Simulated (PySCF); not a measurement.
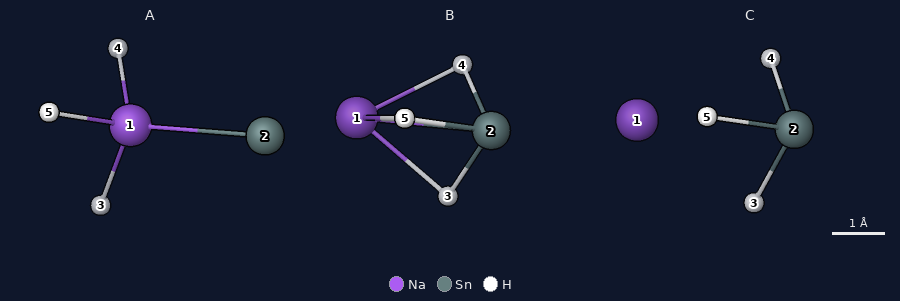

3 geometries from one relaxation of NaSnH$_{3}$, in shuffled order. The picture is a ball-and-stick view, seen at a tilt.

It is one of the separated reactants of a reaction.

Computed with RKS PBE-D4/def2-SVP, density fitting in PySCF. 

**Order the frames from highest to lowest energy.**

A, C, B. They are steps 0, 10, 26, at +8.432 eV, +0.479 eV relative to the last. The largest moves after the best rigid fit, 1.59 Å, are those of Na1 and Sn2. Largest moves by element: Na 1.59 Å, Sn 1.59 Å, H 1.10 Å. Near-neighbour distances that change, for instance: Sn2–H3 4.184 → 1.865 Å, Sn2–H4 4.184 → 1.867 Å, Na1–H3 1.970 → 2.325 Å, Na1–H5 1.970 → 2.295 Å. Bond angles that change, for instance: Sn2–Na1–H3 116.9° → 39.8°, H3–Na1–H4 101.2° → 67.3°, H4–Na1–H5 101.2° → 67.9°. The energy falls by 8.432 eV in 26 geometry steps.

The PySCF run behind this (5 atoms in its input) took 1.8 min of wall time on 2 threads of Intel Xeon Platinum 8375C. The host was shared with other jobs.
